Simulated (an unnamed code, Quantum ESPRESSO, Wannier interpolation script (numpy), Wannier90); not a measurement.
**Spin Hall response of honeycomb SnPb sheet capped with F on both sides**

Wanted: a Wannier model of honeycomb SnPb sheet capped with F on both sides with spin–orbit coupling and its spin Hall conductivity.

Calculated with the unnamed code; PBE, plane waves, spinors with spin–orbit coupling; Wannier interpolation.

## Step 1: Starting point

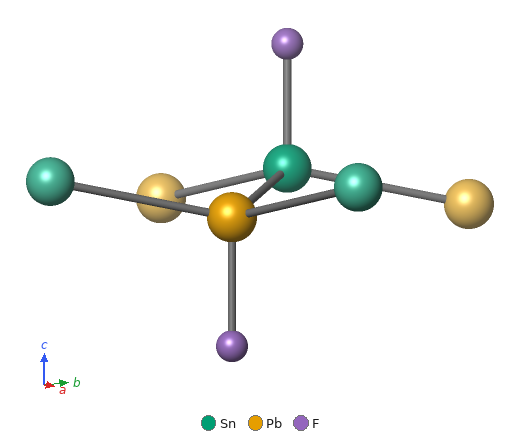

The cell as given, from the side, with the c axis up (tin teal, lead orange, fluorine purple). Some periodic images of atoms are drawn too.

The cell holds 4 atoms: 1 Sn, 1 Pb and 2 F. Cell: a = 5.067 Å, b = 5.067 Å, c = 17.590 Å, α = 90.0°, β = 90.0°, γ = 120.0°. own sheet built from covalent radii, 13 A of vacuum; start for a relaxation. Vacuum lies along c.

 

## Step 2: Coarse relaxation

The built sheet is only a guess, so atoms and in-plane cell are relaxed first, cheaply: no spin–orbit coupling and a coarse mesh. The height of the cell is held.

Input file input.yaml:

```yaml
crystal:
  lattice:
    - [5.066998, 0.0, 0.0]
    - [-2.533499, 4.388149, 0.0]
    - [0.0, 0.0, 17.59]
  atoms:
    - { symbol: Sn, position: [0.33333333, 0.66666667, 0.51805003] }
    - { symbol: Pb, position: [0.66666667, 0.33333333, 0.48393974] }
    - { symbol: F, position: [0.33333333, 0.66666667, 0.62947698] }
    - { symbol: F, position: [0.66666667, 0.33333333, 0.36853326] }
kpoints:
  mp_grid: { grid: [4, 4, 1] }
scf:
  occupations: { method: fermi_dirac, width: 0.05 }
  max_iter: 100
  lower_state_search: "off"
hamiltonian:
  xc: pbe
  pseudopotentials: { kind: paw, paw: { folder: soft_1 } }
relax:
  adjacent_minimum: "off"
  f_tol: 0.05
  max_steps: 40
  cell: { fix: [c, alpha, beta] }
```

On the command line:

```
dft run input.yaml --threads 4 --pin off --max-ram 10240MiB --backend cpu --events-out ev --progress --plain --runs-dir out
```

Numbers of over 12 decimals in the logs are rounded to 6 here.

The program printed:

```text
Engine: dft, aarch64-unknown-linux-gnu
Pseudopotentials: kind: paw
Pseudopotential: Sn, paw, valence charge 14, recommended cutoff 420 eV (normal), soft_1/Sn.paw
Pseudopotential: Pb, paw, valence charge 14, recommended cutoff 420 eV (normal), soft_1/Pb.paw
Pseudopotential: F, paw, valence charge 7, recommended cutoff 420 eV (normal), soft_1/F.paw
Functional definition: PBE
[...]
cell:  # Å, volume = 423.2621 Å³
    - [5.271163, 0.0, 0]
    - [-2.635582, 4.564961, 0]
    - [0, 0, 17.59]
  atoms:
    - { symbol: Sn, position: [0.333333, 0.666667, 0.512945] }
    - { symbol: Pb, position: [0.666667, 0.333333, 0.489901] }
    - { symbol: F, position: [0.333333, 0.666667, 0.624983] }
    - { symbol: F, position: [0.666667, 0.333333, 0.372171] }
[key lines of the parts left out:]
SCF converged after 6 iterations
Free energy (F): -19549.168429 eV
Fermi energy:    -3.783076 eV
P = ⅓ Tr σ = 0.0181 GPa (0.181 kbar)
```

Wall time 7.5 s (4 threads of Arm Neoverse V2, shared host); peak memory 0.53 GiB.

The steps of the relaxation:

| step | energy less that of the first step (eV) | largest force component (eV/Å) | pressure (GPa) | volume (Å³) |
| --- | --- | --- | --- | --- |
| 1 | 0.0000 | 0.7683 | 0.53 | 391.11 |
| 2 | -0.0249 | 0.2771 | 0.39 | 407.06 |
| 3 | -0.0652 | 0.1947 | -0.02 | 416.46 |
| 4 | -0.0664 | 0.0564 | -0.01 | 418.63 |
| 5 | -0.0664 | 0.0183 | 0.00 | 419.83 |
| 6* | -0.0789 | 0.0195 | 0.05 | 419.83 |
| 7 | -0.0791 | 0.0024 | 0.02 | 423.26 |
| 8* | -0.0800 | 0.0025 | 0.02 | 423.26 |

Relaxation steps marked * repeat the geometry before them on a plane-wave basis chosen anew for their cell, so energy and pressure can jump there.

The run keeps the 6 symmetry operations that it works with, so distortions that break them were not tested.

| cell as run | before | after | change |
| --- | --- | --- | --- |
| a (Å) | 5.067 | 5.271 | +4.0 % |
| b (Å) | 5.067 | 5.271 | +4.0 % |

The atoms that moved most (Å, along periodic axes as changes of fractional coordinates times the final cell, across vacuum about the mean position):

| atom | dx | dy | dz | length |
| --- | --- | --- | --- | --- |
| Pb2 | 0.000 | 0.000 | 0.105 | 0.105 |
| Sn1 | 0.000 | 0.000 | -0.090 | 0.090 |
| F3 | 0.000 | 0.000 | -0.079 | 0.079 |
| F4 | 0.000 | 0.000 | 0.064 | 0.064 |

Final coordinates:

```xyz
4
Lattice="5.2712 0.0000 0.0000 -2.6356 4.5650 0.0000 0.0000 0.0000 17.5900" Properties=species:S:1:pos:R:3
Sn    0.0000    3.0433    9.0227
Pb    2.6356    1.5217    8.6174
F     0.0000    3.0433   10.9934
F     2.6356    1.5217    6.5465
```

## Step 3: Relaxation

A finer mesh and a tighter force limit carry the relaxation on; a new start also renews the basis for the changed cell.

input.yaml, the sections that differ from step 2:

```yaml
crystal:
  lattice:
    - [5.2711630489, 0.0, 0.0]
    - [-2.6355815244, 4.5649611078, 0.0]
    - [0.0, 0.0, 17.59]
  atoms:
    - { symbol: Sn, position: [0.3333333333, 0.6666666667, 0.51294522] }
    - { symbol: Pb, position: [0.6666666667, 0.3333333333, 0.4899009139] }
    - { symbol: F, position: [0.3333333333, 0.6666666667, 0.6249828899] }
    - { symbol: F, position: [0.6666666667, 0.3333333333, 0.3721709862] }
kpoints:
  mp_grid: { grid: [5, 5, 1] }
relax:
  adjacent_minimum: "off"
  f_tol: 0.01
  max_steps: 60
  cell: { fix: [c, alpha, beta] }
# scf, hamiltonian: as in step 2
```

The program printed:

```text
[...]
Crystal: 4 atoms, lattice volume = 423.262 Å³
Basis set: ecut = 420 eV, 8321 PW (Γ), exchange–correlation on 72×72×240 points (8 copies of the dense FFT grid, shifted against one another)
Bands: 26, of which v1, the nominal top of the filled ones, is band 21 counted from 1 (20 counted from 0)
Symmetry: 6 space group operations
[...]
k-points: 5 of 25 (time reversal used)
[...]
--- Relaxed structure (3 steps of the walk, 2 accepted, 1 SCFs on fresh bases) ---
[...]
cell:  # Å, volume = 422.9813 Å³
    - [5.269414, -2.885792603285726e-11, 0]
    - [-2.634707, 4.563447, 0]
    - [0, 0, 17.59]
  atoms:
    - { symbol: Sn, position: [0.333333, 0.666667, 0.513123] }
    - { symbol: Pb, position: [0.666667, 0.333333, 0.489719] }
    - { symbol: F, position: [0.333333, 0.666667, 0.625137] }
    - { symbol: F, position: [0.666667, 0.333333, 0.372021] }
[key lines of the parts left out:]
SCF converged after 7 iterations
Free energy (F): -19549.191768 eV
Fermi energy:    -3.787019 eV
P = ⅓ Tr σ = -0.0027 GPa (-0.027 kbar)
```

It took 5.1 s on 4 threads; peak memory 0.56 GiB; 18 s of CPU time.

Little changed from the start: no atom moved by 0.005 Å and no cell edge by 0.1 %.

## Step 4: Self-consistent run

Without spin–orbit coupling the spin Hall conductivity of a non-magnetic crystal vanishes, so the run uses two-component states. It also sets the energy scale for the windows of the Wannier step. A path through the zone is solved too, as a test for the model.

Input file input.yaml:

```yaml
crystal:
  lattice:
    - [5.2694141697, 0.0, 0.0]
    - [-2.6347070848, 4.5634465341, 0.0]
    - [0.0, 0.0, 17.59]
  atoms:
    - { symbol: Sn, position: [0.3333333333, 0.6666666667, 0.5131226414] }
    - { symbol: Pb, position: [0.6666666667, 0.3333333333, 0.4897188908] }
    - { symbol: F, position: [0.3333333333, 0.6666666667, 0.6251373569] }
    - { symbol: F, position: [0.6666666667, 0.3333333333, 0.3720211208] }
kpoints:
  mp_grid: { grid: [5, 5, 1] }
  band_path:
    path:
      - [0.0, 0.0, 0.0]
      - [0.5, 0.0, 0.0]
      - [0.3333333333, 0.3333333333, 0.0]
      - [0.0, 0.0, 0.0]
    npoints: 15
scf:
  occupations: { method: fermi_dirac, width: 0.05 }
  n_extra_bands: 12
  max_iter: 120
  lower_state_search: "off"
hamiltonian:
  xc: pbe
  pseudopotentials: { kind: paw_fr, paw: { folder: soft_1 } }
magnetization:
  noncollinear: true
  spin_orbit: true
output:
  write_bands: true
  eigenvalues: true
checkpoint:
  write: ck
```

The program printed:

```text
[...]
non-collinear run that drives no moment, with spin-orbit: no starting moment large enough to seed its density (crystal.atoms[].spin), no starting occupations that ask for one, no magnetisation constraint and no magnetic field, so the semilocal B_xc is pinned to zero
Crystal: 4 atoms, lattice volume = 422.981 Å³
Basis set: ecut = 420 eV, 8321 PW (Γ)
Bands: 54, of which v1, the nominal top of the filled ones, is band 42 counted from 1 (41 counted from 0)
Symmetry: 6 space group operations + 6 with time reversal
[...]
k-points: 5 of 25 (time reversal used)
Projection manifold: j_resolved (fully-relativistic pseudo-atomic orbitals)
[...]
SCF iter   1: F=—  HF=-19592.769960 eV  |F-HF|=—  |Δ(HF+E_count)|=         —  Δρ=4.21e-2  dr2=8.86e0  dr2_m=0.00e0 (ungated)  ethr=3.10e-3  |M|=0.00e0 ∫|m|=0.00e0 μB  |m|>n=0.0e0 m-floor=0.0e0 τ_xc=0.0e0  β_m=0.30  ⟨swp⟩=13.0  Hψ=1861  notcnv=0
[...]
spin=Noncollinear: Resta preconditioning applied to the charge; magnetization (m_x, m_y, m_z) channels mix plain (no charge-response kernel on spin).
SCF iter   2: F=—  HF=-19590.268246 eV  |F-HF|=—  |Δ(HF+E_count)|=    2.50e0  Δρ=1.29e-2  dr2=7.37e-1  dr2_m=0.00e0 (ungated)  ethr=3.10e-3  |M|=0.00e0 ∫|m|=0.00e0 μB  |m|>n=0.0e0 m-floor=0.0e0 τ_xc=0.0e0  β_m=0.33  ⟨swp⟩=3.2  Hψ=602  notcnv=0  defer=24
[...]
SCF iter  10: F=-19590.054225 eV  HF=-19590.054225 eV  |F-HF|=1.20e-8  |Δ(HF+E_count)|=   2.03e-7  Δρ=2.41e-6  dr2=1.80e-8  dr2_m=0.00e0 (ungated)  ethr=2.38e-10  |M|=0.00e0 ∫|m|=0.00e0 μB  |m|>n=0.0e0 m-floor=0.0e0 τ_xc=0.0e0  ⟨swp⟩=15.6  Hψ=1502  notcnv=0
SCF 1 converged in 10 iterations: F = -19590.054225 eV  dr2 = 1.80e-8
[...]
NSCF: frozen V_eff on 46 k-points
SCF converged after 10 iterations
Magnetization: |M| = 0.0000 μB,  M = (+0.0000, +0.0000, +0.0000) μB
Absolute magnetization: 0.0000 μB (∫|m|)
  site 0: m = (+0.0000, +0.0000, +0.0000) μB, |m| = 0.0000 μB  (R = 0.81 Å)
  site 1: m = (+0.0000, +0.0000, +0.0000) μB, |m| = 0.0000 μB  (R = 0.85 Å)
  site 2: m = (+0.0000, +0.0000, +0.0000) μB, |m| = 0.0000 μB  (R = 0.81 Å)
  site 3: m = (+0.0000, +0.0000, +0.0000) μB, |m| = 0.0000 μB  (R = 0.85 Å)
Free energy (F): -19590.054225 eV
[...]
Internal energy: -19590.054137 eV  (E = F + TS)
E sigma→0 (E₀):  -19590.054181 eV
Entropy (-TS):   -0.000088 eV (-0.022 meV/atom)
Fermi energy:    -3.787374 eV
[...]
--- Band table (eV; the first three rows and the last of 5) ---
  k-point 0: bands = [... 38 lower, -5.8050, -5.8050, -4.2034, -4.2034, -3.4537, -3.4537, -1.9188, -1.9188, ... 8 higher]
  k-point 1: bands = [... 38 lower, -6.2146, -6.1774, -4.2572, -4.2002, -3.1452, -3.0763, -1.6295, -1.6269, ... 8 higher]
  k-point 2: bands = [... 38 lower, -6.3638, -6.3621, -4.5491, -4.5357, -2.9626, -2.9392, -0.9321, -0.9310, ... 8 higher]
  k-point 4: bands = [... 38 lower, -6.3994, -6.3625, -5.1340, -4.9024, -1.9594, -1.6970, -0.5289, -0.4767, ... 8 higher]
```

Run time: 42 s. Hardware: 4 threads; peak memory 1.8 GiB; 2.8 min of CPU time.

Read from the output:

* Fermi energy: -3.787 eV
* gap, the smaller of mesh and path: 0.626 eV

The run, held to time reversal, converged; its Fermi energy lies at -3.79 eV on this program's zero.

## Step 5: Topological invariants

The run restarts from the converged density, follows the filled states over planes of the zone, and reads parities where the symmetry of the state allows it.

input.yaml, as its differences from that of step 4:

```diff
@@ -12,9 +12,2 @@
   mp_grid: { grid: [5, 5, 1] }
-  band_path:
-    path:
-      - [0.0, 0.0, 0.0]
-      - [0.5, 0.0, 0.0]
-      - [0.3333333333, 0.3333333333, 0.0]
-      - [0.0, 0.0, 0.0]
-    npoints: 15
 scf:
@@ -30,6 +23,5 @@
   spin_orbit: true
+checkpoint:
+  read: ck
 output:
-  write_bands: true
-  eigenvalues: true
-checkpoint:
-  write: ck
+  topological_invariants: true
```

The program printed:

```text
[...]
Crystal: 4 atoms, lattice volume = 422.981 Å³
Basis set: ecut = 420 eV, 8321 PW (Γ)
Bands: 54, of which v1, the nominal top of the filled ones, is band 42 counted from 1 (41 counted from 0)
Symmetry: 6 space group operations + 6 with time reversal
[...]
k-points: 5 of 25 (time reversal used)
[...]
--- Topological invariants of the lowest 42 bands, as many as the electrons (of this functional, at the state reached) ---
  two sampled axes: the sheet's index is ν = 1
  bands 42 and 43 are separated throughout the plane, as estimated from the states at the SCF's k-points
  smallest direct gap kept (no minimum is searched for): 0.6755 eV, known to 4.0e-4 eV, at k = (0.0500, 0.0500, 0.0000) in reciprocal vectors
  plane       ν
  k3 = 0      1
[key lines of the parts left out:]
Converged-ψ floor refinement (derivative, response, wavefunction or occupation consumer): ⟨swp⟩=9.0  Hψ=2291  notcnv=0
SCF converged after 2 iterations
Magnetization: |M| = 0.0000 μB,  M = (+0.0000, +0.0000, +0.0000) μB
Free energy (F): -19590.054225 eV
Fermi energy:    -3.787374 eV
```

The job ended after 30 s (4 threads; peak memory 1.6 GiB).

Planes of the zone:

| normal | place | result |
| --- | --- | --- |
| b3 | centre | ν = 1 |

The Z₂ index is 1: the filled bands are those of a quantum spin Hall system, with protected edge states across the direct gap.

## Step 6: Overlaps and projections

Hall sums need up to millions of k-points, far too many to solve directly. Wannier functions carry the Hamiltonian from a coarse mesh to any point. States in the frozen window are kept exactly on the mesh, and the wide outer window gives the s and p orbitals states to project on.

Trial orbitals: Sn 5s, Sn 5p, Sn 4d, Pb 6s, Pb 6p, Pb 5d, F 2s and F 2p (52 spinor functions). The windows are counted from -3.76 eV, midway between the highest filled and the lowest empty state of the run before: outer to 11.6 eV above it, frozen to 3.3 eV.

input.yaml, as its differences from that of step 5:

```diff
@@ -26,2 +26,14 @@
 output:
-  topological_invariants: true
+  wannier:
+    kmesh: [3, 3, 1]
+    projections:
+      - { species: Sn, l: s, shell: 5 }
+      - { species: Sn, l: p, shell: 5 }
+      - { species: Sn, l: d, shell: 4 }
+      - { species: Pb, l: s, shell: 6 }
+      - { species: Pb, l: p, shell: 6 }
+      - { species: Pb, l: d, shell: 5 }
+      - { species: F, l: s, shell: 2 }
+      - { species: F, l: p, shell: 2 }
+    seedname: w
+    disentanglement: { window: [-27.92, 7.84], frozen_window: [-27.92, -0.45] }
```

The program printed:

```text
[...]
Crystal: 4 atoms, lattice volume = 422.981 Å³
Basis set: ecut = 420 eV, 8321 PW (Γ)
Bands: 54, of which v1, the nominal top of the filled ones, is band 42 counted from 1 (41 counted from 0)
Symmetry: 6 space group operations + 6 with time reversal
[...]
k-points: 5 of 25 (time reversal used)
Projection manifold: j_resolved (fully-relativistic pseudo-atomic orbitals)
[...]
SCF iter   2: F=-19590.054225 eV  HF=-19590.054225 eV  |F-HF|=7.28e-11  |Δ(HF+E_count)|=   6.52e-7  Δρ=1.04e-6  dr2=2.83e-9  dr2_m=0.00e0 (ungated)  ethr=4.80e-11  |M|=0.00e0 ∫|m|=0.00e0 μB  |m|>n=0.0e0 m-floor=0.0e0 τ_xc=0.0e0  ⟨swp⟩=10.6  Hψ=1215  notcnv=0
SCF 1 converged in 2 iterations: F = -19590.054225 eV  dr2 = 2.83e-9
[...]
the Wannier pass solved 5 of the 9 points of its mesh, and has the states at the others by symmetry: states obtained by the crystal's operations at points that were solved too leave a residual of 2.25e-13 eV (read by the count's bands and the next), within 6.67e-6 eV
[...]
SCF converged after 2 iterations
Magnetization: |M| = 0.0000 μB,  M = (+0.0000, +0.0000, +0.0000) μB
Absolute magnetization: 0.0000 μB (∫|m|)
  site 0: m = (+0.0000, +0.0000, +0.0000) μB, |m| = 0.0000 μB  (R = 0.81 Å)
  site 1: m = (+0.0000, +0.0000, +0.0000) μB, |m| = 0.0000 μB  (R = 0.85 Å)
  site 2: m = (+0.0000, +0.0000, +0.0000) μB, |m| = 0.0000 μB  (R = 0.81 Å)
  site 3: m = (+0.0000, +0.0000, +0.0000) μB, |m| = 0.0000 μB  (R = 0.85 Å)
Free energy (F): -19590.054225 eV
[...]
Internal energy: -19590.054137 eV  (E = F + TS)
E sigma→0 (E₀):  -19590.054181 eV
Entropy (-TS):   -0.000088 eV (-0.022 meV/atom)
Fermi energy:    -3.787374 eV
[...]
--- Band table (eV; the first three rows and the last of 5) ---
  k-point 0: bands = [... 38 lower, -5.8050, -5.8050, -4.2034, -4.2034, -3.4537, -3.4537, -1.9188, -1.9188, ... 8 higher]
  k-point 1: bands = [... 38 lower, -6.2145, -6.1773, -4.2572, -4.2001, -3.1452, -3.0763, -1.6295, -1.6269, ... 8 higher]
  k-point 2: bands = [... 38 lower, -6.3637, -6.3620, -4.5490, -4.5357, -2.9626, -2.9392, -0.9321, -0.9310, ... 8 higher]
  k-point 4: bands = [... 38 lower, -6.3993, -6.3623, -5.1340, -4.9023, -1.9594, -1.6970, -0.5289, -0.4767, ... 8 higher]
```

The job ended after 40 s (4 threads; peak memory 1.9 GiB).

The run wrote the overlaps, projections and energies for the next step.

(Part 1 of 2 ends here.)

[Logs and program files are shortened in this print: banners, set-up blocks, solver, clock and traceback lines can be left out without a mark of their own.]

[Logs are printed without paths, hosts, clocks, repeated set-up lines and the standing remarks that a program may print on its own settings, such as how far it seeks lower states.]

[Hosts, paths, dates, database ids (printed as entryN), source tags and the programs' standing remarks are cut or masked in the printed files.]

[Where a cell is said to come from a database of computed structures, the database is the Materials Project.]

[Lattice constants of own cells that a recipe calls measured were typed without a cited source.]

[This study's Quantum ESPRESSO runs used version 7.5.]
